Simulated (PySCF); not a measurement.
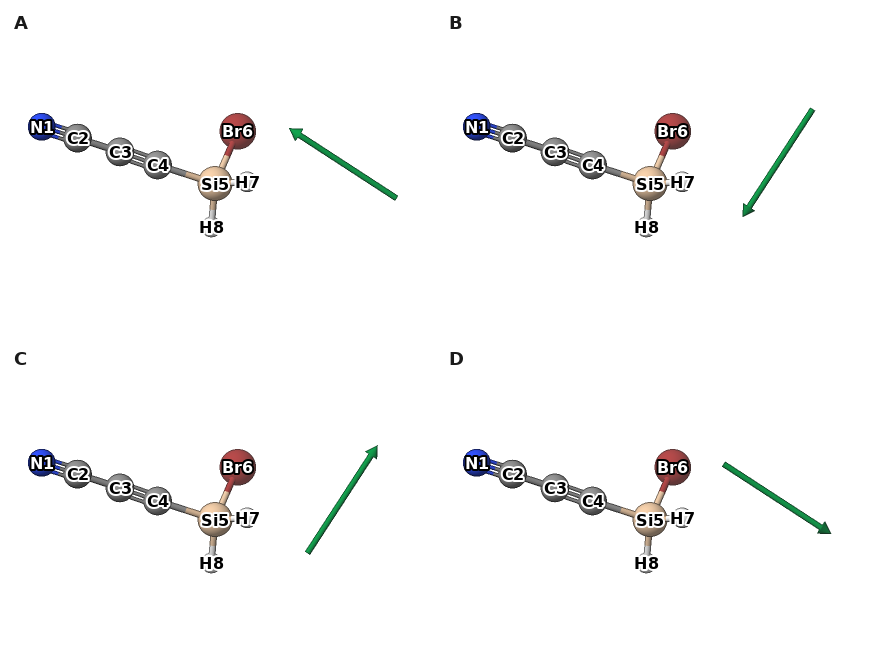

The same molecule four times, each with an arrow. The computed structure is the end point of a GFN2-xTB optimisation. No frequency run is at hand to confirm it as a minimum. Properties computed with B3LYP/def2-SVPD, gas phase (PySCF 2.14.0).

> Which arrow points along the dipole moment, from the negative to the positive end?

D. The dipole moment is 3.67 D; it points from the side of N1 to the side of H7, H8 (the outermost atoms at the two ends).

The geometry is semi-empirical. Around Br, Si such bond lengths and angles can be off by a tenth of an ångström or more and by several degrees, and values that hang on the shape move with them.

Cost: the TDDFT B3LYP/def2-SVPD run behind this (8 atoms in its input) took 42 s on one thread of Arm Neoverse N1, with a peak memory of 0.64 GiB. The host was shared with other jobs.
